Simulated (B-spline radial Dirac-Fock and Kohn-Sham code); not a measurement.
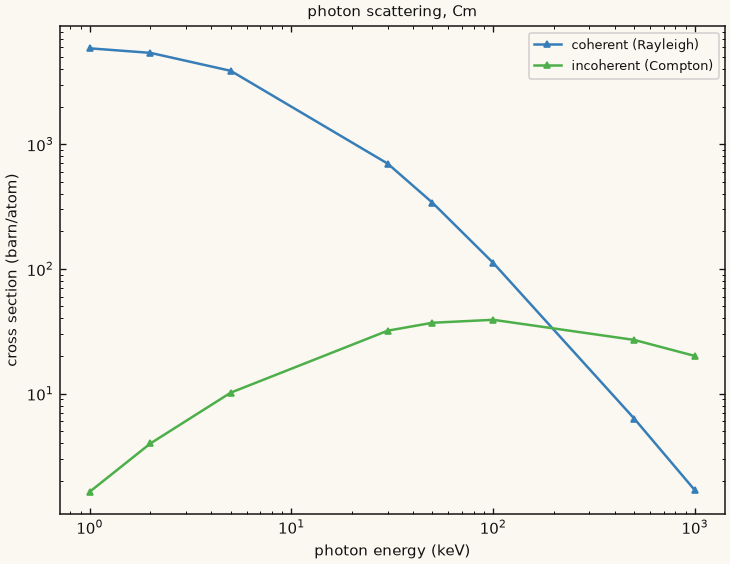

**Figure.** Coherent and incoherent photon scattering cross sections against photon energy, computed at the marked points and joined by straight lines. Species: neutral curium ([Rn] 5f9 6d1), which is not the ground configuration. Method: Thomson × f² and Klein–Nishina × S on Dirac–Fock densities, without anomalous dispersion (computed with a radial B-spline solver).

Coherent scattering falls from 5870 b at 1.00 keV to 1.68 b at 1.00 MeV. Incoherent scattering is largest at 100 keV among the points computed (39.0 b), and it overtakes the coherent part between 100 keV and 500 keV.
